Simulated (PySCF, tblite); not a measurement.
# SiHBr₃: bond homolysis

Aim: compute the bond homolysis of SiHBr₃ (`Br[SiH](Br)Br`).

Programs: tblite 0.8.0 and PySCF 2.14.0, with routines of our own; each step states its level. All values are computed. Atoms count from 0.

## (1) The system as given

5 atoms, charge 0, multiplicity 1; geometry from: start built from the parent or by distance geometry.

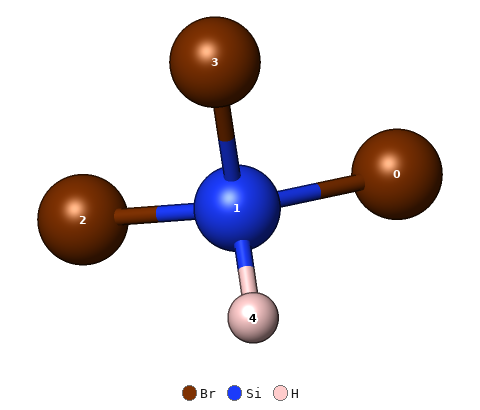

The starting geometry (bromine brown, silicon blue, hydrogen pink).

## (2) Relaxing the molecule with GFN2-xTB

Job settings and geometry (Å):

```
{"job": {"kind": "relax", "xc": "GFN2-xTB", "basis": "xTB"}, "charge": 0, "multiplicity": 1}
Br     1.973700    -0.819800    -0.600700
Si    -0.010300    -0.015400     0.140100
Br    -1.682100    -1.309700    -0.560100
Br    -0.279800     2.085100    -0.660900
H      0.015700     0.065500     1.647300
```

Run with:

```bash
> OMP_NUM_THREADS=1 python redox_run.py task.json out
```

This one command runs all jobs of the session in turn.

Log:

```text
step      E/eV     max force
  0    -397.62194    1.167
  1    -397.66164    0.816
  2    -397.70547    0.785
  3    -397.71403    0.250
  4    -397.71700    0.121
  5    -397.71750    0.048
  6    -397.71760    0.037
  7    -397.71774    0.040
  8    -397.71783    0.050
  9    -397.71799    0.050
 10    -397.71806    0.026
 11    -397.71808    0.006
```

Hardware: 1 thread of Arm Neoverse V1, shared host.

Relaxation path:

```csv
step,energy from step 0 (eV),largest force (eV/Å)
0,0.0000,1.1666
1,-0.0397,0.8158
2,-0.0835,0.7846
3,-0.0921,0.2500
4,-0.0951,0.1213
5,-0.0956,0.0484
6,-0.0957,0.0373
7,-0.0958,0.0396
8,-0.0959,0.0503
9,-0.0960,0.0498
10,-0.0961,0.0265
11,-0.0961,0.0061
```

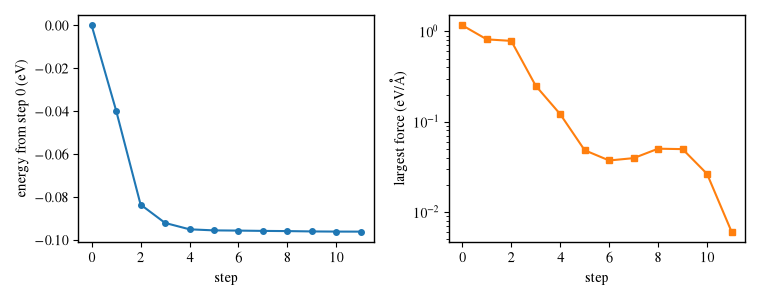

Energy and force, step by step.

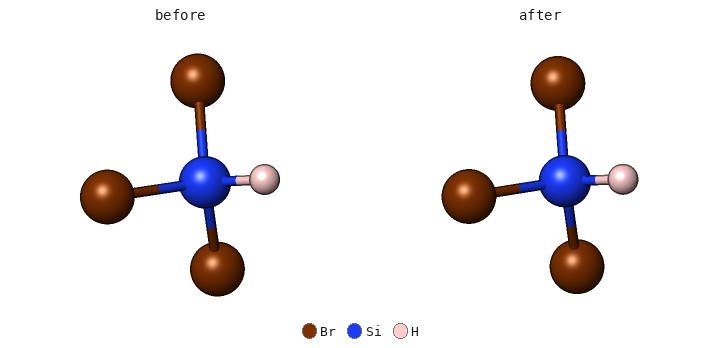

Before and after, at one scale.

Close pairs (by a distance rule), those that changed most:

```csv
bond,before (Å),after (Å),change (Å)
Si1–H4,1.510,1.440,-0.069
Br0–Si1,2.265,2.207,-0.058
Si1–Br3,2.264,2.207,-0.057
Si1–Br2,2.227,2.207,-0.020
```

The next job starts from the end point, and lists it.

## (3) Harmonic vibrations with GFN2-xTB

Job settings and geometry (Å):

```
{"job": {"kind": "ir", "xc": "GFN2-xTB", "basis": "xTB"}, "charge": 0, "multiplicity": 1}
Br     1.918344    -0.804928    -0.585131
Si     0.004370     0.006385     0.156530
Br    -1.641704    -1.283692    -0.547760
Br    -0.277064     2.039938    -0.654300
H      0.013299     0.048002     1.596290
```

Log:

```text
mode    cm-1     km/mol
  1      87.8     11.74
  2      87.9     11.72
  3     137.3     26.45
  4     340.3     40.56
  5     465.6      5.23
  6     466.1      5.34
  7     640.4    480.78
  8     640.9    478.33
  9    2443.9    154.45
ZPE 31.762  H(298)-E 50.429  G(298)-E -54.583 kJ/mol  S 352.21 J/(mol K)
```

The strongest bands and the atoms that carry them (share of the mass-weighted mode):

```csv
cm⁻¹,km/mol,atoms
88,11.7,"Br3 36 %, Br2 32 %, Br0 26 %"
88,11.7,"Br0 36 %, Br2 30 %, Br3 26 %"
137,26.4,"Si1 26 %, Br0 24 %, Br2 24 %, Br3 24 %"
340,40.6,"Si1 60 %, Br3 13 %, Br0 13 %, Br2 13 %"
466,5.3,"Si1 75 %, Br2 14 %"
640,480.8,H4 94 %
641,478.3,H4 94 %
2444,154.4,H4 97 %
```

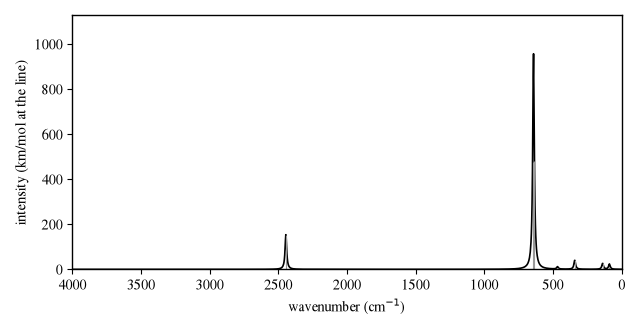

The infrared spectrum from these modes, unscaled. Lines are broadened to a width of 14 cm⁻¹ (Lorentzian).

## (4) Optimising the geometry at PBE0-D3(BJ)/def2-SVP

Job settings and geometry (Å):

```
{"job": {"xc": "PBE0", "basis": "def2-SVP", "d3": "d3bj", "grid": 1, "kind": "geom"}, "charge": 0, "multiplicity": 1}
Br     1.918344    -0.804928    -0.585131
Si     0.004370     0.006385     0.156530
Br    -1.641704    -1.283692    -0.547760
Br    -0.277064     2.039938    -0.654300
H      0.013299     0.048002     1.596290
```

Log:

```text
step   0  E = -8010.66625489  max force = 0.018571
step   1  E = -8010.66684257  max force = 0.002325
step   2  E = -8010.66688250  max force = 0.001784
step   3  E = -8010.66688682  max force = 0.000945
step   4  E = -8010.66690367  max force = 0.000670
step   5  E = -8010.66691238  max force = 0.000297
optimisation converged
```

It took 46 s on 1 thread of Arm Neoverse V1, shared host.

Relaxation path:

```csv
step,energy from step 0 (eV),largest force component (eV/Å)
0,0.0000,0.9550
1,-0.0160,0.1196
2,-0.0171,0.0917
3,-0.0172,0.0486
4,-0.0177,0.0345
5,-0.0179,0.0153
```

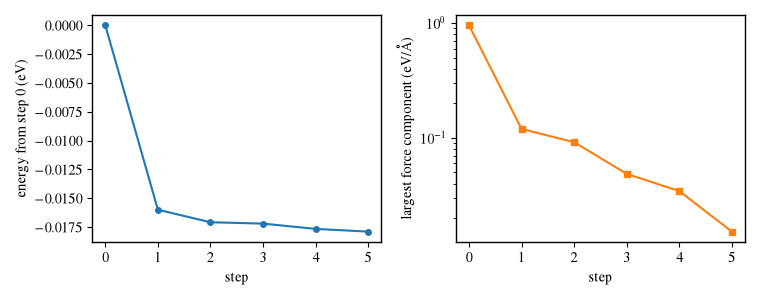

Energy and force, step by step.

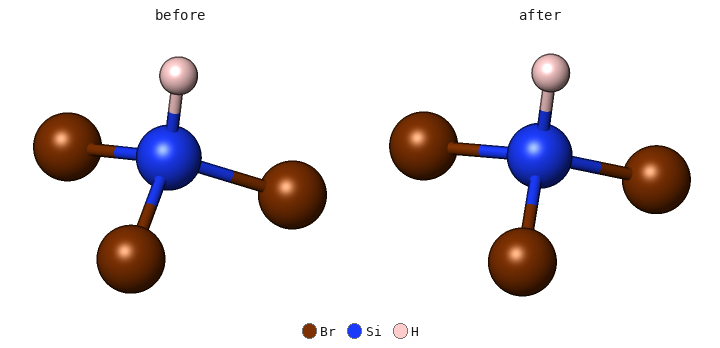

Before and after, at one scale.

Distances of close pairs at the start and the end, largest changes first:

```csv
bond,before (Å),after (Å),change (Å)
Si1–H4,1.440,1.479,+0.038
Si1–Br2,2.207,2.206,-0.001
Si1–Br3,2.207,2.207,-0.001
Br0–Si1,2.207,2.207,-0.000
```

The end geometry stands in the next job.

```csv
at the end point,value
point group (found at 0.08 Å tolerance),C3v
"rotational constants (GHz, main isotopes)","0.953, 0.943, 0.490"
dipole moment (D),0.76
```

## (5) Harmonic vibrations (SiHBr3): PBE0-D3(BJ)/def2-SVP

Job settings and geometry (Å):

```
{"job": {"xc": "PBE0", "basis": "def2-SVP", "d3": "d3bj", "grid": 2, "kind": "hessian"}, "charge": 0, "multiplicity": 1}
Br     2.038351    -0.473664    -0.582818
Si     0.004174     0.002339     0.127882
Br    -1.417293    -1.522299    -0.594109
Br    -0.614609     1.995295    -0.589569
H      0.001937     0.006352     1.606682
```

Log:

```text
coarse grid: 30880 points
cycle   1  E = -8010.6331353874  dE = -2.810e+00  |g| = 3.282e-01  |ddm| = 2.485e+00
cycle   2  E = -8010.6017895760  dE =  3.135e-02  |g| = 4.492e-01  |ddm| = 1.013e+00
cycle   3  E = -8010.6665030859  dE = -6.471e-02  |g| = 5.106e-02  |ddm| = 6.100e-01
cycle   4  E = -8010.6669102198  dE = -4.071e-04  |g| = 3.708e-03  |ddm| = 3.464e-02
cycle   5  E = -8010.6669120634  dE = -1.844e-06  |g| = 1.306e-03  |ddm| = 5.438e-03
final grid: 56520 points
cycle   6  E = -8010.6668581234  dE = -1.526e-07  |g| = 1.080e-03  |ddm| = 2.472e-03
cycle   7  E = -8010.6668581545  dE = -3.106e-08  |g| = 9.151e-04  |ddm| = 1.708e-03
cycle   8  E = -8010.6668582887  dE = -1.342e-07  |g| = 1.426e-04  |ddm| = 8.841e-04
cycle   9  E = -8010.6668582947  dE = -6.019e-09  |g| = 8.859e-06  |ddm| = 1.784e-04
cycle  10  E = -8010.6668582947  dE = -5.275e-11  |g| = 1.386e-06  |ddm| = 1.227e-05
converged SCF energy = -8010.6668582947

mode    cm-1
  1     105.7
  2     106.6
  3     167.4
  4     367.0
  5     489.8
  6     491.2
  7     769.3
  8     772.1
  9    2303.1
ZPE 33.329  H(298)-E 51.225  G(298)-E -52.336 kJ/mol  S 347.35 J/(mol K)
```

Run time: 2.2 min. Hardware: 1 thread of Arm Neoverse V1, shared host; peak memory 1.7 GiB.

Zero-point energy 33.33 kJ/mol (xTB gave 31.76).

## (6) Single point (SiHBr₃): M06-2X/def2-TZVP

Geometry: PBE0-D3(BJ)/def2-SVP.

Job settings and geometry (Å):

```
{"job": {"kind": "sp", "xc": "M06-2X", "basis": "def2-TZVP", "grid": 3}, "charge": 0, "multiplicity": 1}
Br     2.038351    -0.473664    -0.582818
Si     0.004174     0.002339     0.127882
Br    -1.417293    -1.522299    -0.594109
Br    -0.614609     1.995295    -0.589569
H      0.001937     0.006352     1.606682
```

Log:

```text
coarse grid: 30880 points
cycle   1  E = -8012.7631714957  dE = -2.774e+00  |g| = 4.407e-01  |ddm| = 2.255e+00
cycle   2  E = -8012.7540489039  dE =  9.123e-03  |g| = 4.474e-01  |ddm| = 7.332e-01
cycle   3  E = -8012.8083386990  dE = -5.429e-02  |g| = 8.405e-02  |ddm| = 4.201e-01
cycle   4  E = -8012.8095020054  dE = -1.163e-03  |g| = 1.087e-02  |ddm| = 5.420e-02
cycle   5  E = -8012.8095316159  dE = -2.961e-05  |g| = 2.615e-03  |ddm| = 1.433e-02
cycle   6  E = -8012.8095333200  dE = -1.704e-06  |g| = 6.352e-04  |ddm| = 3.108e-03
final grid: 90264 points
cycle   7  E = -8012.8098459860  dE = -3.800e-06  |g| = 9.529e-04  |ddm| = 9.594e-03
cycle   8  E = -8012.8098460476  dE = -6.156e-08  |g| = 6.816e-04  |ddm| = 1.431e-03
cycle   9  E = -8012.8098461446  dE = -9.699e-08  |g| = 1.922e-04  |ddm| = 6.315e-04
cycle  10  E = -8012.8098461555  dE = -1.090e-08  |g| = 4.864e-05  |ddm| = 2.045e-04
cycle  11  E = -8012.8098461561  dE = -6.148e-10  |g| = 1.354e-05  |ddm| = 5.401e-05
converged SCF energy = -8012.8098461561
```

Run time: 13 s. Hardware: 1 thread of Arm Neoverse V1, shared host; peak memory 0.82 GiB.

## (7) Optimising the geometry with GFN2-xTB

This step treats SiHBr₂ radical, labelled `Br[SiH]Br` (the label fixes atoms and charge, not where charge and spin sit).

Job settings and geometry (Å):

```
{"job": {"kind": "relax", "xc": "GFN2-xTB", "basis": "xTB"}, "charge": 0, "multiplicity": 2}
Si     0.020400    -0.003800     0.122600
Br    -1.428000    -1.513600    -0.617100
Br    -0.597200     1.987700    -0.586400
H     -0.000600     0.021000     1.586100
```

Log:

```text
step      E/eV     max force
  0    -283.97213    0.531
  1    -283.97797    0.282
  2    -283.98086    0.120
  3    -283.98125    0.098
  4    -283.98167    0.051
  5    -283.98182    0.063
  6    -283.98217    0.084
  7    -283.98245    0.072
  8    -283.98264    0.038
  9    -283.98269    0.020
 10    -283.98271    0.015
 11    -283.98273    0.014
 12    -283.98274    0.018
 13    -283.98276    0.020
 14    -283.98278    0.016
 15    -283.98279    0.008
```

Hardware: 1 thread of Arm Neoverse V1, shared host.

Relaxation path:

```csv
step,energy from step 0 (eV),largest force (eV/Å)
0,0.0000,0.5312
1,-0.0058,0.2818
2,-0.0087,0.1197
3,-0.0091,0.0976
4,-0.0095,0.0513
5,-0.0097,0.0634
6,-0.0100,0.0838
7,-0.0103,0.0723
8,-0.0105,0.0384
9,-0.0106,0.0200
10,-0.0106,0.0152
11,-0.0106,0.0144
12,-0.0106,0.0177
13,-0.0106,0.0203
14,-0.0106,0.0159
15,-0.0107,0.0081
```

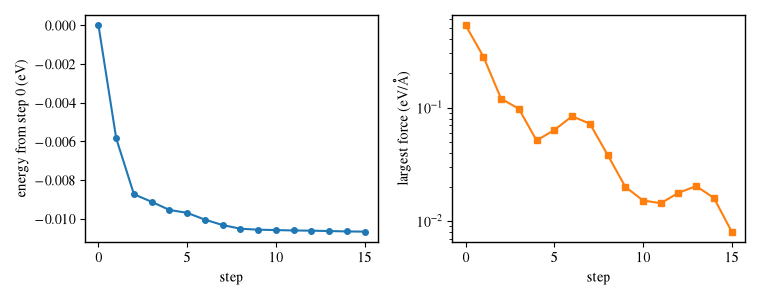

Energy and largest force along the relaxation.

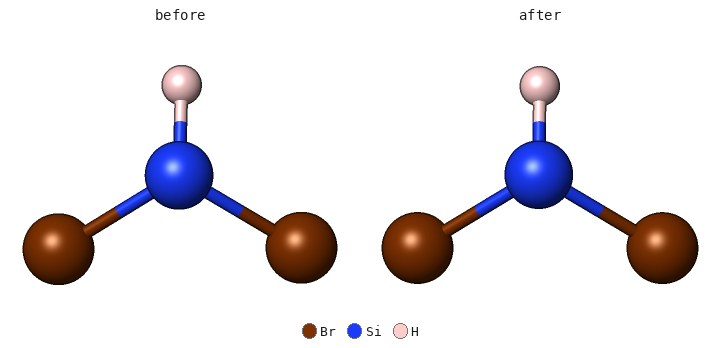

The geometry before (left) and after (right).

Close pairs (by a distance rule), those that changed most:

```csv
bond,before (Å),after (Å),change (Å)
Si0–Br2,2.202,2.234,+0.031
Si0–Br1,2.219,2.233,+0.014
Si0–H3,1.464,1.452,-0.012
```

The end geometry stands in the next job.

## (8) Vibrational analysis with GFN2-xTB

Job settings and geometry (Å):

```
{"job": {"kind": "ir", "xc": "GFN2-xTB", "basis": "xTB"}, "charge": 0, "multiplicity": 2}
Si     0.044197    -0.005078     0.121789
Br    -1.429503    -1.519894    -0.598868
Br    -0.600563     2.011375    -0.590378
H     -0.019454     0.004830     1.572635
```

Log:

```text
mode    cm-1     km/mol
  1      91.7      7.74
  2     361.4     21.23
  3     422.5      0.50
  4     511.0     60.81
  5     590.6    316.23
  6    2316.4    227.55
ZPE 25.681  H(298)-E 40.241  G(298)-E -56.070 kJ/mol  S 323.03 J/(mol K)
```

The strongest bands and the atoms that carry them (share of the mass-weighted mode):

```csv
cm⁻¹,km/mol,atoms
92,7.7,"Br1 42 %, Br2 42 %, Si0 15 %"
361,21.2,"Si0 69 %, Br2 16 %, Br1 15 %"
422,0.5,"Si0 74 %, Br1 11 %, Br2 11 %"
511,60.8,H3 90 %
591,316.2,H3 95 %
2316,227.6,H3 97 %
```

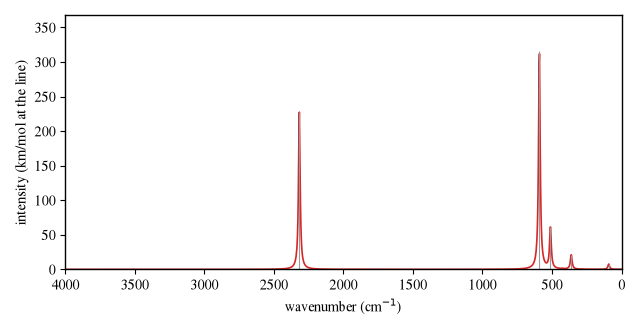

The infrared spectrum from these modes, unscaled. Lines are broadened to a width of 14 cm⁻¹ (Lorentzian).

## (9) Relaxing the molecule at PBE0-D3(BJ)/def2-SVP

This step treats SiHBr₂ radical, labelled `Br[SiH]Br` (the label fixes atoms and charge, not where charge and spin sit).

Job settings and geometry (Å):

```
{"job": {"xc": "PBE0", "basis": "def2-SVP", "d3": "d3bj", "grid": 1, "kind": "geom"}, "charge": 0, "multiplicity": 2}
Si     0.044197    -0.005078     0.121789
Br    -1.429503    -1.519894    -0.598868
Br    -0.600563     2.011375    -0.590378
H     -0.019454     0.004830     1.572635
```

Log:

```text
step   0  E = -5437.02011301  max force = 0.019460
step   1  E = -5437.01820123  max force = 0.016997
step   2  E = -5437.02040190  max force = 0.008270
step   3  E = -5437.02073853  max force = 0.005914
step   4  E = -5437.02106254  max force = 0.001571
step   5  E = -5437.02106584  max force = 0.000806
step   6  E = -5437.02107757  max force = 0.000272
optimisation converged
```

Run time: 35 s. Hardware: 1 thread of Arm Neoverse V1, shared host.

The steps of the relaxation: (the energy doesn't fall at every step)

```csv
step,energy from step 0 (eV),largest force component (eV/Å)
0,0.0000,1.0007
1,0.0520,0.8740
2,-0.0079,0.4253
3,-0.0170,0.3041
4,-0.0258,0.0808
5,-0.0259,0.0414
6,-0.0262,0.0140
```

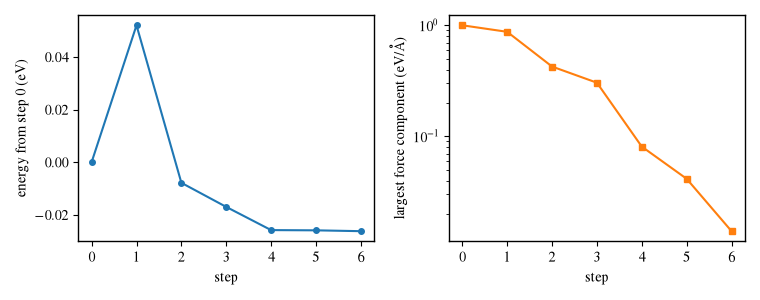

Energy and largest force along the relaxation.

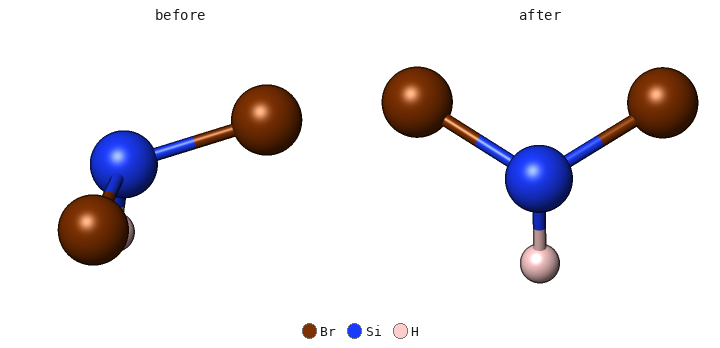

Before and after, at one scale.

Distances of close pairs at the start and the end, largest changes first:

```csv
bond,before (Å),after (Å),change (Å)
Si0–H3,1.452,1.497,+0.045
Si0–Br2,2.234,2.222,-0.012
Si0–Br1,2.233,2.222,-0.011
```

The next job starts from the end point, and lists it.

```csv
at the end point,value
point group (found at 0.08 Å tolerance),Cs
"rotational constants (GHz, main isotopes)","11.897, 0.949, 0.883"
dipole moment (D),1.04
⟨S²⟩,0.752
```

## (10) Harmonic vibrations (SiHBr₂ radical): PBE0-D3(BJ)/def2-SVP

Job settings and geometry (Å):

```
{"job": {"xc": "PBE0", "basis": "def2-SVP", "d3": "d3bj", "grid": 2, "kind": "hessian"}, "charge": 0, "multiplicity": 2}
Si    -0.913828    -0.160606    -0.040519
Br    -0.832782     1.967000    -0.675784
Br     1.086722    -1.118247    -0.171248
H     -1.344887    -0.196779     1.392797
```

Log:

```text
coarse grid: 23552 points
cycle   1  E = -5436.9964439104  dE = -1.943e+00  |g| = 1.832e-01  |ddm| = 1.571e+00
cycle   2  E = -5436.9827371761  dE =  1.371e-02  |g| = 2.304e-01  |ddm| = 5.944e-01
cycle   3  E = -5437.0206214600  dE = -3.788e-02  |g| = 3.492e-02  |ddm| = 3.478e-01
cycle   4  E = -5437.0210358160  dE = -4.144e-04  |g| = 5.693e-03  |ddm| = 2.910e-02
cycle   5  E = -5437.0210750858  dE = -3.927e-05  |g| = 1.502e-03  |ddm| = 1.723e-02
cycle   6  E = -5437.0210771789  dE = -2.093e-06  |g| = 4.967e-04  |ddm| = 3.614e-03
final grid: 43448 points
cycle   7  E = -5437.0210032216  dE = -2.803e-07  |g| = 3.739e-04  |ddm| = 1.398e-03
cycle   8  E = -5437.0210032516  dE = -3.000e-08  |g| = 3.656e-04  |ddm| = 9.306e-04
cycle   9  E = -5437.0210033324  dE = -8.079e-08  |g| = 7.257e-05  |ddm| = 4.771e-04
cycle  10  E = -5437.0210033370  dE = -4.610e-09  |g| = 3.785e-05  |ddm| = 1.472e-04
cycle  11  E = -5437.0210033390  dE = -1.986e-09  |g| = 5.978e-06  |ddm| = 1.359e-04
cycle  12  E = -5437.0210033391  dE = -4.275e-11  |g| = 1.427e-06  |ddm| = 1.645e-05
converged SCF energy = -5437.0210033391

mode    cm-1
  1     114.3
  2     396.7
  3     472.6
  4     610.8
  5     724.2
  6    2188.3
ZPE 26.958  H(298)-E 40.872  G(298)-E -54.299 kJ/mol  S 319.21 J/(mol K)
```

Run time: 75 s. Hardware: 1 thread of Arm Neoverse V1, shared host; peak memory 1.2 GiB.

Zero-point energy 26.96 kJ/mol (xTB gave 25.68).

## (11) Single point (SiHBr2 radical): M06-2X/def2-TZVP

Geometry: PBE0-D3(BJ)/def2-SVP.

Job settings and geometry (Å):

```
{"job": {"kind": "sp", "xc": "M06-2X", "basis": "def2-TZVP", "grid": 3}, "charge": 0, "multiplicity": 2}
Si    -0.913828    -0.160606    -0.040519
Br    -0.832782     1.967000    -0.675784
Br     1.086722    -1.118247    -0.171248
H     -1.344887    -0.196779     1.392797
```

Log:

```text
coarse grid: 23552 points
cycle   1  E = -5438.4810429783  dE = -1.931e+00  |g| = 2.453e-01  |ddm| = 1.461e+00
cycle   2  E = -5438.4875858504  dE = -6.543e-03  |g| = 2.106e-01  |ddm| = 5.121e-01
cycle   3  E = -5438.5137912281  dE = -2.621e-02  |g| = 4.970e-02  |ddm| = 2.366e-01
cycle   4  E = -5438.5148663741  dE = -1.075e-03  |g| = 1.061e-02  |ddm| = 4.538e-02
cycle   5  E = -5438.5150630463  dE = -1.967e-04  |g| = 3.561e-03  |ddm| = 3.390e-02
cycle   6  E = -5438.5150907870  dE = -2.774e-05  |g| = 1.461e-03  |ddm| = 1.342e-02
cycle   7  E = -5438.5150942411  dE = -3.454e-06  |g| = 4.296e-04  |ddm| = 4.186e-03
final grid: 69840 points
cycle   8  E = -5438.5152555212  dE = -3.924e-06  |g| = 6.982e-04  |ddm| = 5.121e-03
cycle   9  E = -5438.5152557467  dE = -2.254e-07  |g| = 2.667e-04  |ddm| = 9.479e-04
cycle  10  E = -5438.5152557857  dE = -3.904e-08  |g| = 9.068e-05  |ddm| = 3.061e-04
cycle  11  E = -5438.5152557987  dE = -1.303e-08  |g| = 5.711e-05  |ddm| = 2.316e-04
cycle  12  E = -5438.5152558026  dE = -3.876e-09  |g| = 1.714e-05  |ddm| = 1.227e-04
converged SCF energy = -5438.5152558026
```

Run time: 13 s. Hardware: 1 thread of Arm Neoverse V1, shared host.

(Part 1 of 2 ends here.)
